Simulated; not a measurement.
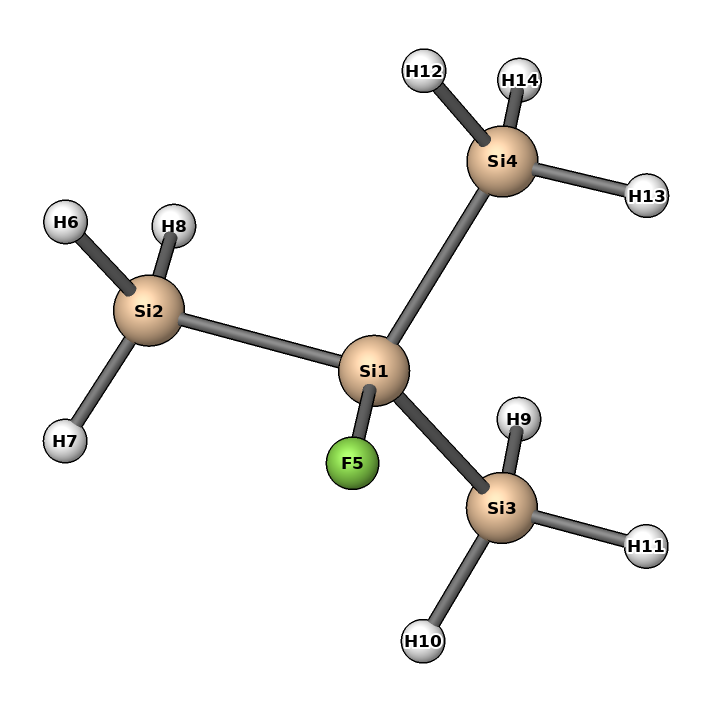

The questions are on Mulliken charges. The computed structure is the end point of a PBE0-D4/def2-TZVP optimisation. Properties computed with RKS PBE0-D4/def2-TZVP.

List the Mulliken charges.

| atom | value (e) |
| --- | --- |
| Si1 | 0.43 |
| Si2 | −0.03 |
| Si3 | −0.03 |
| Si4 | −0.03 |
| F5 | −0.32 |
| H6 | 0.00 |
| H7 | 0.00 |
| H8 | 0.00 |
| H9 | 0.00 |
| H10 | 0.00 |
| H11 | 0.00 |
| H12 | 0.00 |
| H13 | 0.00 |
| H14 | 0.00 |

Mulliken values depend strongly on the basis set and can even reverse the polarity of a bond.

The PBE0-D4/def2-TZVP relaxation behind this (14 atoms in its input) needed 22 s of wall time on one NVIDIA H100 GPU, with 4 threads of AMD EPYC 7R13. The host and GPU were shared with other jobs. The program was a development build.
